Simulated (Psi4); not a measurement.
**Excited-state calculation, with input and output: BH2Cl**

- system: BH2Cl, SMILES BCl
- method: TDDFT (B3LYP)/def2-TZVPD, RKS (Psi4 1.11)

The geometry comes from this level: PBE0-D4/def2-TZVP.

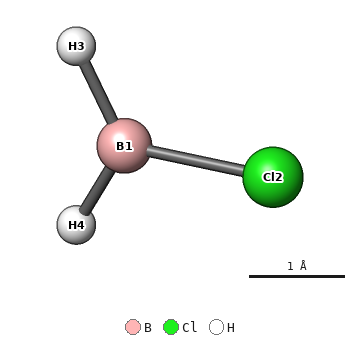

**Figure 1.** The structure as given in the input (ball-and-stick view, seen at a tilt; atoms are numbered from 1 in the order of the input). Bond lengths as drawn: B–Cl 1.73 Å and B–H 1.19 Å.

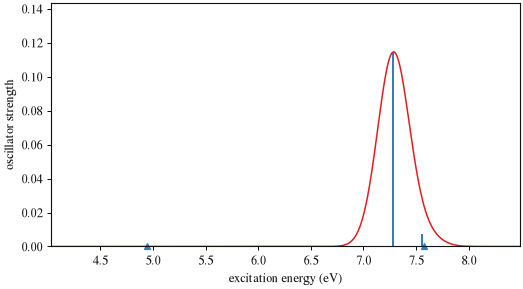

**Figure 2.** Computed excitations as sticks (degenerate states added up, dark ones marked on the axis), with a Gaussian envelope of 0.35 eV full width at half maximum, scaled to the tallest. Of the 4 states the lowest lies at 4.94 eV (f = 0.000); the strongest line is at 7.28 eV, or 170 nm (f = 0.115).

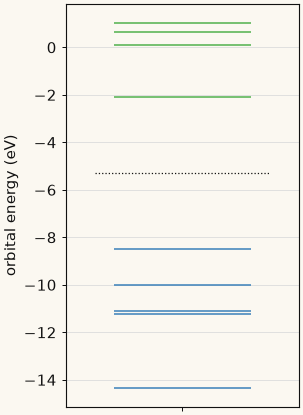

**Figure 3.** Orbital energies near the frontier; the dotted line parts filled from empty levels, and levels within 0.02 eV of each other stand side by side. Highest filled −8.49 eV, lowest empty −2.08 eV, 6.41 eV apart.

These pictures come from the run below.

### The input (bclh2.inp)
```python
memory 1600 MB

molecule m {
  0 1
  B     -0.116700     0.021700    -0.075300
  Cl     1.365000    -0.395300     0.721200
  H     -1.106200    -0.559500     0.240400
  H     -0.086600     0.872800    -0.906600
  symmetry c1
}

set {
  basis def2-TZVPD
  puream true
  scf_type pk
  dft_radial_points 15
  dft_spherical_points 26
  save_jk true
}

from psi4.driver.procrouting.response.scf_response import tdscf_excitations
E, wfn = energy("b3lyp", return_wfn=True)
states = tdscf_excitations(wfn, states=4, tda=False)
```

Command:
```bash
psi4 -i bclh2.inp -o bclh2.out -n 1
```

### Output
```
Psi4 1.11 release

   => Loading Basis Set <=

    Name: DEF2-TZVPD
    Role: ORBITAL
    Keyword: BASIS

         ---------------------------------------------------------
                                   SCF
                              RKS Reference
                        1 Threads,   1525 MiB Core
         ---------------------------------------------------------

  ==> Geometry <==

    Molecular point group: c1
    Full point group: C1

    Geometry (in Angstrom), charge = 0, multiplicity = 1:

       Center              X                  Y                   Z               Mass
    ------------   -----------------  -----------------  -----------------  -----------------
         B           -1.059437533488     0.298163453928    -0.569512144441    11.009305360000
         CL           0.422262466512    -0.118836546072     0.226987855559    34.968852682000
         H           -2.048937533488    -0.283036546072    -0.253812144441     1.007825032230
         H           -1.029337533488     1.149263453928    -1.400812144441     1.007825032230

  Running in c1 symmetry.

  Rotational constants: A =      7.59155  B =      0.52730  C =      0.49305 [cm^-1]
  Rotational constants: A = 227588.80103  B =  15807.98985  C =  14781.30193 [MHz]
  Nuclear repulsion =   37.783015982108225

  Charge       = 0
  Multiplicity = 1
  Electrons    = 24
  Nalpha       = 12
  Nbeta        = 12

  ==> Algorithm <==

  SCF Algorithm Type is PK.
  DIIS enabled.
  MOM disabled.
  Fractional occupation disabled.
  Guess Type is SAD.
  Energy threshold   = 1.00e-06
  Density threshold  = 1.00e-06
  Integral threshold = 1.00e-12

  ==> Primary Basis <==

  Basis Set: DEF2-TZVPD
    Blend: DEF2-TZVPD
    Number of shells: 39
    Number of basis functions: 101
    Number of Cartesian functions: 113
    Spherical Harmonics?: true
    Max angular momentum: 3

  ==> DFT Potential <==

   => LibXC <=

    Version 7.1.2

   => Composite Functional: B3LYP <=

    B3LYP Hyb-GGA Exchange-Correlation Functional

    Deriv               =              1
    GGA                 =           TRUE
    Meta                =          FALSE

    Exchange Hybrid     =           TRUE
    MP2 Hybrid          =          FALSE

   => Exchange Functionals <=

    0.0800   Slater exchange
    0.7200         Becke 88

   => Exact (HF) Exchange <=

    0.2000               HF

   => Correlation Functionals <=

    0.1900   Vosko, Wilk & Nusair (VWN5_RPA)
    0.8100   Lee, Yang & Parr

   => LibXC Density Thresholds  <==

    XC_HYB_GGA_XC_B3LYP:  1.00E-15

   => Molecular Quadrature <=

    Radial Scheme          =       TREUTLER
    Pruning Scheme         =           NONE
    Nuclear Scheme         =       TREUTLER

    Blocking Scheme        =         OCTREE
    BS radius alpha        =              1
    Pruning alpha          =              1
    Radial Points          =             15
    Spherical Points       =             26
    Total Points           =           1545
    Total Blocks           =             23
    Max Points             =            163
    Max Functions          =            101
    Weights Tolerance      =       1.00E-15

  ==> Integral Setup <==

  Using in-core PK algorithm.
   Calculation information:
      Number of atoms:                   4
      Number of AO shells:              39
      Number of primitives:             66
      Number of atomic orbitals:       113
      Number of basis functions:       101

      Integral cutoff                 1.00e-12
      Number of threads:                 1

  Performing in-core PK
  Using 26537952 doubles for integral storage.
  We computed 299871 shell quartets total.
  Whereas there are 304590 unique shell quartets.

  ==> DiskJK: Disk-Based J/K Matrices <==

    J tasked:                  Yes
    K tasked:                  Yes
    wK tasked:                  No
    Memory [MiB]:             1139
    Schwarz Cutoff:          1E-12

  Cached 100.0% of DFT collocation blocks in 0.004 [GiB].

  Minimum eigenvalue in the overlap matrix is 4.1283655646E-04.
  Reciprocal condition number of the overlap matrix is 5.5866445746E-05.
    Using symmetric orthogonalization.

  ==> Pre-Iterations <==

  SCF Guess: Superposition of Atomic Densities via on-the-fly atomic UHF (no occupation information).

   -------------------------
    Irrep   Nso     Nmo
   -------------------------
     A        101     101
   -------------------------
    Total     101     101
   -------------------------

  ==> Iterations <==

                        Total Energy        Delta E     RMS |[F,P]|

   @RKS iter SAD:  -485.87778596740878   -4.85878e+02   0.00000e+00
   @RKS iter   1:  -486.17938996698427   -3.01604e-01   3.93904e-03 ADIIS/DIIS
   @RKS iter   2:  -486.18054704810896   -1.15708e-03   3.61271e-03 ADIIS/DIIS
   @RKS iter   3:  -486.26154293532937   -8.09959e-02   8.37637e-04 ADIIS/DIIS
   @RKS iter   4:  -486.26454205195705   -2.99912e-03   1.54018e-04 ADIIS/DIIS
   @RKS iter   5:  -486.26464450066715   -1.02449e-04   5.03267e-05 DIIS
   @RKS iter   6:  -486.26465785609167   -1.33554e-05   3.73969e-06 DIIS
   @RKS iter   7:  -486.26465794384922   -8.77575e-08   1.10972e-06 DIIS
   @RKS iter   8:  -486.26465795159805   -7.74884e-09   8.45047e-08 DIIS
  Energy and wave function converged.

  ==> Post-Iterations <==

   Electrons on quadrature grid:
      Ntotal   =   24.0087677225 ; deviation = 8.768e-03

    Orbital Energies [Eh]
    ---------------------

    Doubly Occupied:

       1A   -101.536436     2A     -9.474918     3A     -7.242236
       4A     -7.238409     5A     -7.235439     6A     -6.809421
       7A     -0.853974     8A     -0.526805     9A     -0.412912
      10A     -0.408108    11A     -0.367703    12A     -0.311921

    Virtual:

      13A     -0.076602    14A      0.004316    15A      0.023682
      16A      0.038392    17A      0.044323    18A      0.067417
      19A      0.080865    20A      0.097491    21A      0.103134
      22A      0.116823    23A      0.134653    24A      0.158304
      25A      0.167359    26A      0.175513    27A      0.197548
      28A      0.204219    29A      0.214895    30A      0.216246
      31A      0.227729    32A      0.240427    33A      0.242410
      34A      0.284772    35A      0.296149    36A      0.308092
      37A      0.332628    38A      0.352763    39A      0.388304
      40A      0.405984    41A      0.419249    42A      0.461675
      43A      0.492263    44A      0.547614    45A      0.575872
      46A      0.581327    47A      0.584054    48A      0.587869
      49A      0.615725    50A      0.633645    51A      0.700693
      52A      0.725651    53A      0.736396    54A      0.745933
      55A      0.898006    56A      0.915065    57A      0.975023
      58A      1.018495    59A      1.150429    60A      1.173858
      61A      1.288433    62A      1.497822    63A      1.511064
      64A      1.654406    65A      1.761032    66A      1.778253
      67A      1.799059    68A      1.843720    69A      1.864431
      70A      1.867729    71A      1.902462    72A      1.903579
      73A      1.912047    74A      1.930263    75A      1.943953
      76A      1.964683    77A      2.007467    78A      2.021203
      79A      2.048611    80A      2.114010    81A      2.200458
      82A      2.332276    83A      2.335762    84A      2.371592
      85A      2.379458    86A      2.475352    87A      2.535212
      88A      2.570696    89A      2.623196    90A      2.855076
      91A      2.926715    92A      3.049753    93A      3.111425
      94A      3.244250    95A      3.414323    96A      3.437693
      97A     10.770668    98A     10.790431    99A     11.185546
     100A     14.476297   101A     25.579039

    Final Occupation by Irrep:
              A
    DOCC [    12 ]
    NA   [    12 ]
    NB   [    12 ]

  @RKS Final Energy:  -486.26465795159805

   => Energetics <=

    Nuclear Repulsion Energy =             37.7830159821082248
    One-Electron Energy =                -744.3139343913811672
    Two-Electron Energy =                 246.8579198070159180
    DFT Exchange-Correlation Energy =     -26.5916593493409685
    Empirical Dispersion Energy =           0.0000000000000000
    VV10 Nonlocal Energy =                  0.0000000000000000
    Total Energy =                       -486.2646579515979965

Computation Completed

Properties will be evaluated at   0.000000,   0.000000,   0.000000 [a0]

Properties computed using the SCF density matrix

 Multipole Moments:

 ------------------------------------------------------------------------------------
     Multipole            Electronic (a.u.)      Nuclear  (a.u.)        Total (a.u.)
 ------------------------------------------------------------------------------------

 L = 1.  Multiply by 2.5417464519 to convert [e a0] to [Debye]
 Dipole X            :          2.0952312           -2.2620037           -0.1667725
 Dipole Y            :         -0.5895296            0.6365030            0.0469734
 Dipole Z            :          1.1261413           -1.2158337           -0.0896923
 Magnitude           :                                                    0.1951007

 ------------------------------------------------------------------------------------

	total time  =          2 seconds =       0.03 minutes

******************************************************************************************
**********                               WARNING                                **********
**********       The names of excited state variables changed between 1.5       **********
**********     and 1.6. For a quick solution, remove the symmetry specifier     **********
**********   from the variable name. For full details, see 'Notes on Psivars'   **********
**********                        in the documentation.                         **********
******************************************************************************************

         ---------------------------------------------------------
                         TDSCF excitation energies
         ---------------------------------------------------------

  ==> Options <==

     Residual threshold  : 1.0000e-04
     Initial guess       : denominators
     Reference           : RHF
     Solver type         : RPA (Hamiltonian)

  ==> Requested Excitations <==

      4 singlet states with A symmetry

  ==> Seeking the lowest 4 singlet states with A symmetry

                        Generalized Hamiltonian Solver

  ==> Options <==

    Max number of iterations        = 60
    Eigenvector tolerance           = 1.0000e-04
    Max number of expansion vectors = 800

  => Iterations <=
                              Max[D[value]]     Max[|R|]   # vectors
  HamiltonianSolver iter   1:   2.83476e-01  1.30222e-01     16
  HamiltonianSolver iter   2:   4.53727e-03  4.29642e-02     24
  HamiltonianSolver iter   3:   2.81770e-04  1.59142e-02     32
  HamiltonianSolver iter   4:   3.09662e-05  6.03157e-03     40
  HamiltonianSolver iter   5:   3.75725e-06  1.79284e-03     48
  HamiltonianSolver iter   6:   7.68802e-03  1.12447e-01     54
  HamiltonianSolver iter   7:   2.35813e-03  2.94859e-02     60
  HamiltonianSolver iter   8:   1.23454e-04  1.02170e-02     64
  HamiltonianSolver iter   9:   8.86234e-06  4.01503e-03     68
  HamiltonianSolver iter  10:   1.16985e-06  1.31541e-03     70
  HamiltonianSolver iter  11:   1.05848e-07  5.51376e-04     72
  HamiltonianSolver iter  12:   1.46611e-08  2.00456e-04     74
  HamiltonianSolver iter  13:   1.81899e-09  5.79237e-05     76      Converged

******************************************************************************************
**********                               WARNING                                **********
**********  Length-gauge rotatory strengths are **NOT** gauge-origin invariant  **********
******************************************************************************************

                                    Excitation Energy         Total Energy        Oscillator Strength             Rotatory Strength
     #   Sym: GS->ES (Trans)        au              eV              au          au (length)    au (velocity)    au (length)    au (velocity)
    ---- -------------------- --------------- --------------- --------------- --------------- --------------- --------------- ---------------
     1        A->A (1 A)       0.18167         4.94338        -486.08299       0.0000          0.0000          0.0000         -0.0000
     2        A->A (1 A)       0.26764         7.28276        -485.99702       0.1146          0.1153         -0.0000         -0.0000
     3        A->A (1 A)       0.27782         7.55976        -485.98684       0.0076          0.0074         -0.0000          0.0000
     4        A->A (1 A)       0.27838         7.57513        -485.98628       0.0000          0.0000         -0.0000         -0.0000

Contributing excitations and de-excitations
Only contributions with abs(coeff) > 1.00e-01 will be printed:

Excited State    1 (1 A):   0.18167 au   250.81 nm f = 0.0000
  Sums of squares: Xssq =  1.000451e+00; Yssq =  4.507264e-04; Xssq - Yssq =  1.000000e+00
     12a  ->  13a    -0.998155 (99.631%)

Excited State    2 (1 A):   0.26764 au   170.24 nm f = 0.1146
  Sums of squares: Xssq =  1.006927e+00; Yssq =  6.926845e-03; Xssq - Yssq =  1.000000e+00
     10a  ->  22a    -0.117288 ( 1.376%)
     11a  ->  13a    -0.979340 (95.911%)

Excited State    3 (1 A):   0.27782 au   164.01 nm f = 0.0076
  Sums of squares: Xssq =  1.001349e+00; Yssq =  1.348923e-03; Xssq - Yssq =  1.000000e+00
     10a  ->  13a    -0.995471 (99.096%)

Excited State    4 (1 A):   0.27838 au   163.67 nm f = 0.0000
  Sums of squares: Xssq =  1.000368e+00; Yssq =  3.684526e-04; Xssq - Yssq =  1.000000e+00
      9a  ->  13a    -0.997628 (99.526%)

******************************************************************************************
**********                               WARNING                                **********
**********       The names of excited state variables changed between 1.5       **********
**********     and 1.6. For a quick solution, remove the symmetry specifier     **********
**********   from the variable name. For full details, see 'Notes on Psivars'   **********
**********                        in the documentation.                         **********
******************************************************************************************

    Psi4 run time: 0:00:11.37
```

### Results in brief

- outcome: converged
- total energy: −486.264658 hartree
- basis functions: 101
- HOMO: −8.49 eV
- LUMO: −2.08 eV
- dipole moment: 0.50 D
- lowest excitation: 4.94 eV
- hardware: 1 thread of Intel Xeon (Sapphire Rapids), 64 GiB of memory available, shared host
- wall time: 13 s
- peak memory: 0.42 GiB

### Remarks

These settings are looser than, or depart from, a standard set-up, so the numbers are not reference values for this system.
